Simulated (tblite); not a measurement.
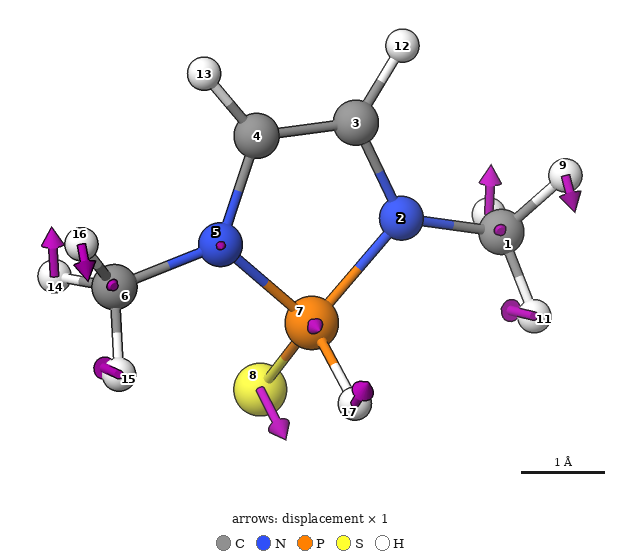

This is a relaxation of C₄H₉N₂PS. The starting structure is drawn; purple arrows show the displacements, at their true length. The two geometries are superimposed by the best rigid fit.

The picture is a ball-and-stick view, seen at a tilt.

The calculation used tblite, GFN2-xTB geometry optimisation, gas phase. 

What did the optimiser do to the structure, and how much energy did it gain?

Answer. The atom that moves furthest after the best rigid fit is the S atom (0.86 Å). Largest moves by element: S 0.86 Å, H 0.80 Å, P 0.24 Å, C 0.14 Å, N 0.08 Å. Some distances before and after: C–N 1.369 → 1.402 Å, N–P 1.657 → 1.681 Å, C–N 1.424 → 1.442 Å, P–S 1.947 → 1.929 Å. Among the angles between lasting bonds that change: N–P–H 109.8° → 103.0°, C–N–C 128.7° → 122.7°, N–P–S 116.5° → 122.3°. Among other motions, torsion angles change about C–N by about 40°, C–N by about 40°. After 95 geometry steps the energy has fallen by 6.06 kcal/mol.

Time and hardware: the GFN2-xTB geometry optimisation behind this (17 atoms in its input) needed 0.61 s of wall time on one thread of Arm Neoverse V2, with a peak memory of 0.18 GiB. The host was shared with other jobs, which can slow a run.
